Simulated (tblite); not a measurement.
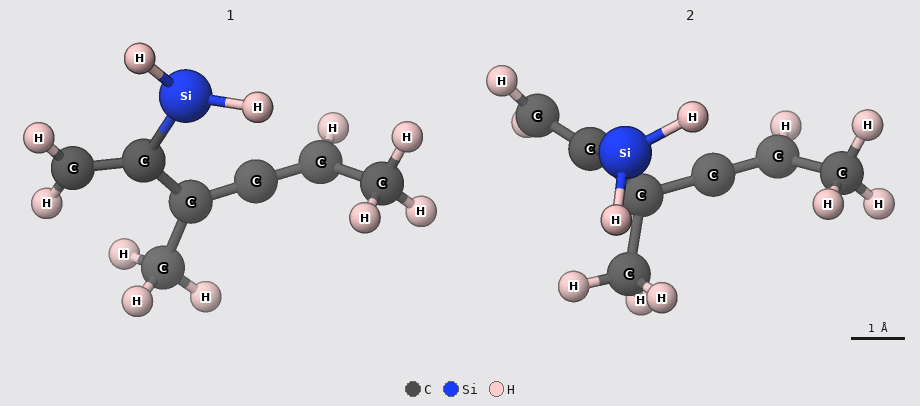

Two geometries of C7H11Si (multiplicity 2), drawn at one scale. One is the start of a relaxation, the other its converged end. Style: ball-and-stick. Shown face on.

Method: GFN2-xTB geometry optimisation, gas phase (tblite). 

**Which of the two is the end point?**

Structure 1 is the relaxed one. An H atom moves most after the best rigid fit: 3.08 Å. By element the largest moves are H 3.08 Å, C 1.27 Å, Si 1.16 Å. Among the contacts that change: C–Si 2.321 → 2.834 Å, C–C 1.447 → 1.309 Å, C–Si 1.729 → 1.848 Å, C–C 1.422 → 1.470 Å. Bond angles that change, for instance: Si–C–C 94.3° → 116.9°, C–C–Si 135.8° → 121.4°, C–C–C 129.9° → 121.7°. Groups turn about C–Si by about 100°, C–C by about 70°, C–C by about 60°. Over 253 geometry steps the energy falls by 170.5 kJ/mol.

The GFN2-xTB geometry optimisation behind this (19 atoms in its input) took 2 s of wall time on one thread of Arm Neoverse V1, with a peak memory of 0.17 GiB. The host was shared with other jobs.
